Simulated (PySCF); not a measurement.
## Geometry relaxation of Si2PH2O5F3

System: Si2PH2O5F3, SMILES O=P(O)(O)O[Si]O[Si](F)(F)F.
Method: PBE0-D3(BJ)/def2-SVP geometry optimisation, gas phase (PySCF 2.14.0).

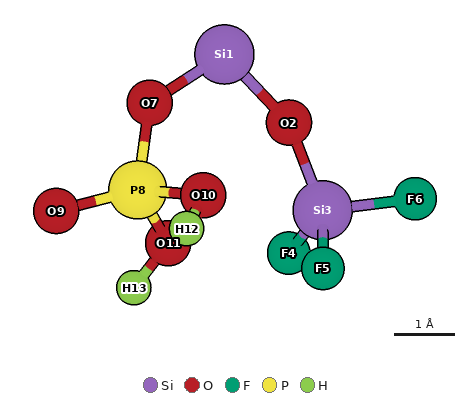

*The structure as given in the input (ball-and-stick view, seen at a tilt; atoms are numbered from 1 in the order of the input).*

### Input file
```
{"job": {"xc": "PBE0", "basis": "def2-SVP", "d3": "d3bj", "grid": 2, "kind": "geom", "shake": 0.01}, "charge": 0, "multiplicity": 1}
Si     0.228889     1.976096     1.388093
O      0.421080     1.793910    -0.221849
Si     0.350886     1.054924    -1.628527
F     -1.047403     1.001467    -2.242339
F      1.053524    -0.365918    -1.744359
F      1.211342     1.960720    -2.615847
O     -0.340332     0.560914     1.910599
P     -0.391529    -0.882708     1.306629
O     -1.071023    -1.905901     2.125063
O      1.127915    -1.164018     1.016637
O     -1.097736    -0.655234    -0.106743
H      1.343428    -2.085698     1.130706
H     -1.778832    -1.305925    -0.310661
```

The first line tells a small driver script what to run in PySCF; the rest is the geometry in Å.

Run on 1 CPU thread, shared host.

Launch command:
```bash
OMP_NUM_THREADS=1 python <driver script> task.json out
```

### The program's output
```
step   0  E = -1595.72492365  max force = 0.065806
step   1  E = -1595.74143094  max force = 0.016659
step   2  E = -1595.74147726  max force = 0.004088
step   3  E = -1595.74218936  max force = 0.001993
step   4  E = -1595.74213943  max force = 0.002467
step   5  E = -1595.74237657  max force = 0.000905
step   6  E = -1595.74240171  max force = 0.000956
step   7  E = -1595.74242230  max force = 0.000942
step   8  E = -1595.74242621  max force = 0.000952
step   9  E = -1595.74243949  max force = 0.001061
step  10  E = -1595.74248496  max force = 0.000968
step  11  E = -1595.74251314  max force = 0.001055
step  12  E = -1595.74252568  max force = 0.001229
step  13  E = -1595.74256155  max force = 0.001035
step  14  E = -1595.74260644  max force = 0.001268
step  15  E = -1595.74266777  max force = 0.001321
step  16  E = -1595.74277400  max force = 0.001216
step  17  E = -1595.74282567  max force = 0.000959
step  18  E = -1595.74284666  max force = 0.000492
step  19  E = -1595.74284884  max force = 0.000932
step  20  E = -1595.74285169  max force = 0.000647
step  21  E = -1595.74285647  max force = 0.000314
optimisation converged
```

### Trajectory as extended XYZ (Å, eV, eV/Å), 8 of the 22 frames kept, from step=0 to step=21
```
13
Properties=species:S:1:pos:R:3:forces:R:3 step=0 energy=-43421.88688
Si    0.2289    1.9761    1.3881    0.8584   3.3839   0.9387
O     0.4211    1.7939   -0.2218   -0.0092  -0.2618   0.1800
Si    0.3509    1.0549   -1.6285    2.6737  -0.1657  -0.7777
F    -1.0474    1.0015   -2.2423   -2.9273  -0.1218  -1.1006
F     1.0535   -0.3659   -1.7444    0.0860  -0.2849   0.2032
F     1.2113    1.9607   -2.6159    0.2579   0.3080  -0.2654
O    -0.3403    0.5609    1.9106   -0.5756  -1.0013   0.6447
P    -0.3915   -0.8827    1.3066   -1.6936  -2.4657   1.3186
O    -1.0710   -1.9059    2.1251    0.1375   0.1008  -0.2056
O     1.1279   -1.1640    1.0166    0.9859   0.6857  -0.3821
O    -1.0977   -0.6552   -0.1067    0.0644   0.5837  -0.6199
H     1.3434   -2.0857    1.1307    0.1842  -0.6605   0.0278
H    -1.7788   -1.3059   -0.3107   -0.0424  -0.1005   0.0385
13
Properties=species:S:1:pos:R:3:forces:R:3 step=3 energy=-43422.35670
Si    0.1894    1.9448    1.4150   -0.0229   0.0404  -0.0434
O     0.3841    1.6279   -0.2156    0.0188  -0.0347   0.0127
Si    0.3989    1.0169   -1.7154    0.0461   0.0267   0.0013
F    -1.0682    0.8731   -2.3152   -0.0474  -0.0129  -0.0317
F     1.1565   -0.3811   -1.8074   -0.0438  -0.0111   0.0169
F     1.1890    2.0239   -2.6696    0.0139   0.0100   0.0043
O    -0.3438    0.4404    1.9827    0.0042  -0.1025  -0.0197
P    -0.4861   -1.0642    1.4562   -0.0078   0.0269   0.0071
O    -1.1550   -2.0507    2.3169   -0.0254  -0.0145   0.0209
O     1.0501   -1.3733    1.0951   -0.0172   0.0472   0.0168
O    -1.2109   -0.8240    0.0297    0.0920   0.0336   0.0165
H     1.2504   -2.3146    1.1722   -0.0139  -0.0133  -0.0102
H    -1.8831   -1.4954   -0.1448    0.0033   0.0040   0.0085
13
Properties=species:S:1:pos:R:3:forces:R:3 step=6 energy=-43422.36248
Si    0.1886    1.9504    1.4129   -0.0310   0.0203  -0.0387
O     0.3787    1.6172   -0.2137    0.0491   0.0134   0.0111
Si    0.3766    0.9954   -1.7090   -0.0297  -0.0124   0.0008
F    -1.0941    0.9090   -2.3165    0.0017   0.0036  -0.0094
F     1.0762   -0.4324   -1.7995    0.0042  -0.0041  -0.0095
F     1.2147    1.9672   -2.6588    0.0077   0.0005  -0.0011
O    -0.3492    0.4485    1.9877    0.0125  -0.0309   0.0376
P    -0.4804   -1.0523    1.4545   -0.0014  -0.0025   0.0090
O    -1.1824   -2.0412    2.2859   -0.0087   0.0061  -0.0018
O     1.0652   -1.3628    1.1396    0.0012   0.0024   0.0269
O    -1.1555   -0.8008    0.0059   -0.0027  -0.0015  -0.0111
H     1.2572   -2.3069    1.2069   -0.0045   0.0017  -0.0149
H    -1.8245   -1.4676   -0.1961    0.0016   0.0034   0.0011
13
Properties=species:S:1:pos:R:3:forces:R:3 step=9 energy=-43422.36351
Si    0.1422    1.9927    1.3715   -0.0239  -0.0215   0.0375
O     0.3926    1.6065   -0.2337    0.0356  -0.0393  -0.0028
Si    0.4185    0.9236   -1.7036   -0.0248   0.0280  -0.0237
F    -1.0346    0.8552   -2.3564    0.0205  -0.0027   0.0058
F     1.0900   -0.5207   -1.7416    0.0037  -0.0039   0.0193
F     1.3114    1.8463   -2.6529   -0.0126   0.0005  -0.0034
O    -0.3587    0.4935    2.0006   -0.0017   0.0354  -0.0545
P    -0.5063   -1.0065    1.4708    0.0077  -0.0137  -0.0184
O    -1.2443   -1.9822    2.2858   -0.0055   0.0029   0.0149
O     1.0405   -1.3358    1.1846   -0.0085   0.0097   0.0234
O    -1.1552   -0.7535    0.0067    0.0178   0.0008   0.0092
H     1.2089   -2.2866    1.1685   -0.0027   0.0014  -0.0151
H    -1.8337   -1.4089   -0.2006   -0.0057   0.0025   0.0076
13
Properties=species:S:1:pos:R:3:forces:R:3 step=12 energy=-43422.36585
Si    0.1160    2.0501    1.2876    0.0164   0.0107   0.0160
O     0.4625    1.6011   -0.2846   -0.0420  -0.0308  -0.0183
Si    0.5303    0.8396   -1.7142    0.0632   0.0019   0.0421
F    -0.8960    0.7113   -2.4103   -0.0500  -0.0100  -0.0097
F     1.2214   -0.5945   -1.6234   -0.0144   0.0225  -0.0139
F     1.4322    1.7168   -2.6968    0.0258  -0.0075   0.0035
O    -0.4129    0.5804    1.9521   -0.0244   0.0077   0.0060
P    -0.5886   -0.9406    1.4963   -0.0387   0.0379   0.0010
O    -1.4143   -1.8326    2.3228    0.0235   0.0020  -0.0089
O     0.9585   -1.3233    1.3113    0.0320  -0.0089  -0.0038
O    -1.1499   -0.7553   -0.0138    0.0247  -0.0505  -0.0085
H     1.0932   -2.2687    1.1672   -0.0037   0.0003   0.0001
H    -1.8811   -1.3604   -0.1944   -0.0123   0.0248  -0.0057
13
Properties=species:S:1:pos:R:3:forces:R:3 step=15 energy=-43422.36972
Si    0.0855    2.0632    1.2650    0.0348   0.0184  -0.0566
O     0.4730    1.5772   -0.2879   -0.0089   0.0293   0.0264
Si    0.5835    0.8059   -1.7071   -0.0356  -0.0018  -0.0370
F    -0.8290    0.6820   -2.4379    0.0450   0.0116   0.0084
F     1.2626   -0.6310   -1.5933    0.0118  -0.0176   0.0120
F     1.5249    1.6659   -2.6685   -0.0200   0.0053   0.0011
O    -0.4906    0.6123    1.9232   -0.0422  -0.0165   0.0679
P    -0.6324   -0.9194    1.4921    0.0374  -0.0348  -0.0060
O    -1.4844   -1.7950    2.3081   -0.0148   0.0006   0.0036
O     0.9261   -1.2879    1.3787   -0.0156   0.0182  -0.0090
O    -1.1184   -0.7930   -0.0488    0.0183  -0.0200  -0.0243
H     1.0718   -2.2259    1.2003    0.0064   0.0007  -0.0013
H    -1.9012   -1.3307   -0.2242   -0.0166   0.0064   0.0147
13
Properties=species:S:1:pos:R:3:forces:R:3 step=18 energy=-43422.37459
Si    0.0228    2.0558    1.2530   -0.0161  -0.0234   0.0198
O     0.4453    1.5542   -0.2839    0.0147   0.0135  -0.0052
Si    0.6174    0.7899   -1.7006   -0.0126  -0.0127   0.0011
F    -0.7713    0.6341   -2.4672   -0.0072  -0.0020  -0.0013
F     1.3291   -0.6296   -1.5638   -0.0059   0.0062   0.0018
F     1.5587    1.6752   -2.6377   -0.0009   0.0000   0.0010
O    -0.5927    0.6152    1.9094    0.0158   0.0047  -0.0253
P    -0.6524   -0.9282    1.4875    0.0153   0.0143   0.0026
O    -1.4892   -1.8172    2.3044    0.0058   0.0023   0.0022
O     0.9234   -1.2179    1.3988   -0.0162  -0.0052   0.0196
O    -1.0916   -0.8734   -0.0719   -0.0002  -0.0086  -0.0003
H     1.1209   -2.1391    1.1847    0.0067   0.0075  -0.0150
H    -1.9492   -1.2952   -0.2128    0.0008   0.0035  -0.0011
13
Properties=species:S:1:pos:R:3:forces:R:3 step=21 energy=-43422.37486
Si    0.0167    2.0549    1.2595   -0.0047   0.0004   0.0091
O     0.4310    1.5641   -0.2835   -0.0029   0.0019  -0.0126
Si    0.5848    0.7916   -1.6986    0.0087   0.0023   0.0111
F    -0.8124    0.6271   -2.4475   -0.0093  -0.0006   0.0009
F     1.3071   -0.6228   -1.5647    0.0018  -0.0027  -0.0072
F     1.5105    1.6767   -2.6514    0.0008   0.0002  -0.0007
O    -0.5810    0.6075    1.9146    0.0049   0.0050  -0.0056
P    -0.6273   -0.9353    1.4908   -0.0162  -0.0058  -0.0025
O    -1.4505   -1.8326    2.3124    0.0042   0.0024   0.0026
O     0.9498   -1.2065    1.3886    0.0141  -0.0019   0.0159
O    -1.0773   -0.8846   -0.0661    0.0004  -0.0046   0.0068
H     1.1598   -2.1175    1.1453   -0.0012   0.0016  -0.0160
H    -1.9398   -1.2990   -0.1998   -0.0005   0.0016  -0.0018
```

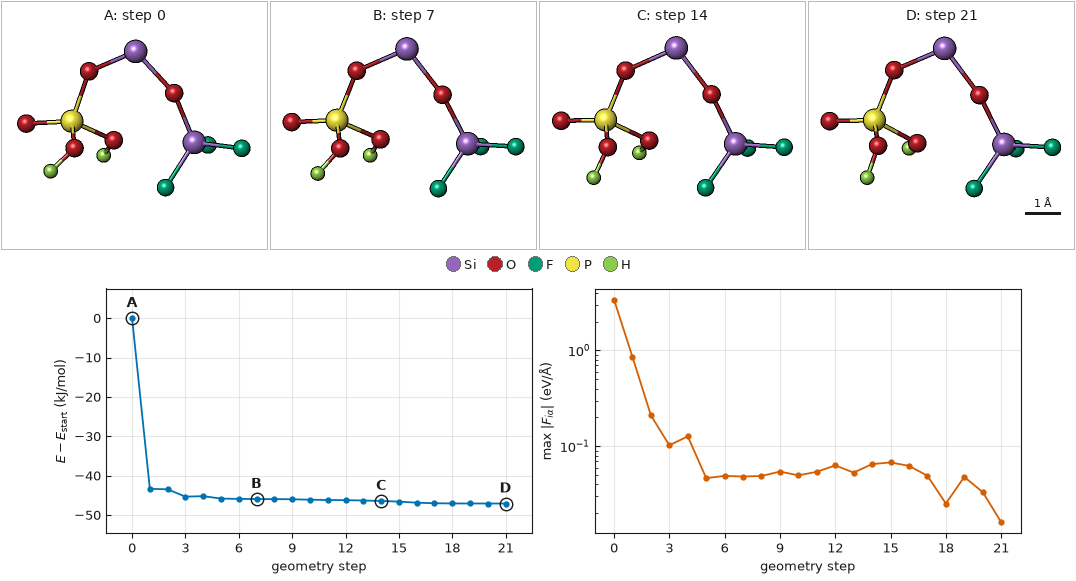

*Frames of the relaxation (ball-and-stick view, seen at a tilt) above the curves, on which the letters mark them (steps are counted from 0).*

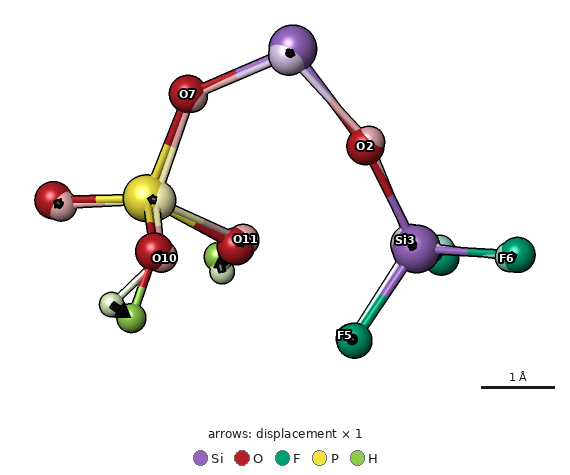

*Start (faint) and end (solid) with the displacements as black arrows, at true length (ball-and-stick view, seen at a tilt). The two geometries are laid on each other by the best rigid fit.*

After 21 geometry steps the energy has fallen by 47.1 kJ/mol. The largest force component goes from 3.4 to 0.016 eV/Å. The largest move after the best rigid fit is that of H12, 0.34 Å. By element the largest moves are H 0.34 Å, O 0.14 Å, F 0.14 Å, P 0.14 Å, Si 0.12 Å. Among the contacts that change: Si1–O7 1.612 → 1.697 Å, Si3–F4 1.528 → 1.594 Å, Si1–O2 1.632 → 1.671 Å, O7–P8 1.566 → 1.601 Å. Among the angles that change: Si1–O2–Si3 156.8° → 166.0°, O10–P8–O11 106.8° → 102.5°, O2–Si3–F5 117.4° → 113.1°. (Atoms are counted from 1 in the order of the input.)

### Summary

| quantity | value |
| --- | --- |
| outcome | converged |
| total energy | −1595.742856 hartree |
| dipole moment | 0.69 D |
| point group | C1 |
| wall time | 7.9 min |
| peak memory | 1 GiB |

Hardware: one thread of Arm Neoverse V2. The machine was shared with other jobs.
